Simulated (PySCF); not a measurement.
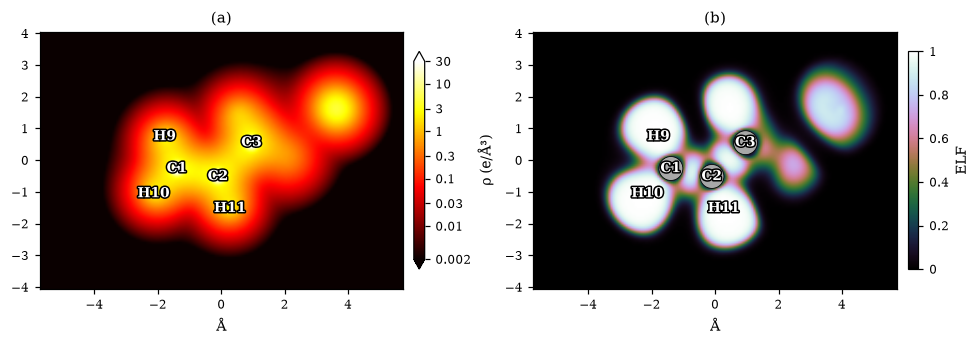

The picture shows: C5H8F2O. (a) electron density; (b) ELF on the plane of atoms C1, C2 and H11. Grey discs cover the atomic cores in the ELF map.

Geometry: GFN2-xTB.

Theory: PBE0/pcSseg-1, SCF density, gas phase, non-relativistic (PySCF 2.14.0).

```yaml
atoms:
  - { symbol: C, position_ang: [-2.1615, -1.3541, 0.1562] }
  - { symbol: C, position_ang: [-1.2674, -0.5809, -0.4277] }
  - { symbol: C, position_ang: [-0.0506, -0.0373, 0.2647] }
  - { symbol: C, position_ang: [-0.2992, 1.4197, 0.6996] }
  - { symbol: F, position_ang: [-1.2768, 1.4483, 1.6593] }
  - { symbol: O, position_ang: [1.0392, -0.1009, -0.6563] }
  - { symbol: C, position_ang: [2.2890, -0.1676, -0.1244] }
  - { symbol: F, position_ang: [2.7045, 1.0480, 0.3851] }
  - { symbol: H, position_ang: [-2.0634, -1.6620, 1.1843] }
  - { symbol: H, position_ang: [-3.0381, -1.6970, -0.3650] }
  - { symbol: H, position_ang: [-1.3664, -0.2655, -1.4558] }
  - { symbol: H, position_ang: [0.1787, -0.6326, 1.1615] }
  - { symbol: H, position_ang: [0.5974, 1.8657, 1.1391] }
  - { symbol: H, position_ang: [-0.6480, 2.0210, -0.1451] }
  - { symbol: H, position_ang: [2.3718, -0.8789, 0.7147] }
  - { symbol: H, position_ang: [2.9832, -0.4171, -0.9341] }
```

> Describe what can be read from this map.

- The plane passes through C and H nuclei.
- C–C (1.32 Å): the density is about 2.3 e/Å³ at the midpoint; the ELF peaks at about 0.90 between the atoms; a short, multiple covalent bond.
- C–H (1.08 Å): ρ is about 2 e/Å³ halfway; the ELF climbs to about 1 towards the hydrogen, as it does in any bond to H (a covalent bond by its length).
- C–C (1.50 Å): ρ is about 1.8 e/Å³ halfway; the ELF peaks at about 0.95 between the atoms; a shared electron pair.

Timing: the PBE0/pcSseg-1 NMR shielding run behind this (16 atoms in its input) took 54 s (wall time) on one thread of Arm Neoverse N1, with a peak memory of 0.79 GiB. The host was shared with other jobs, which can slow a run.
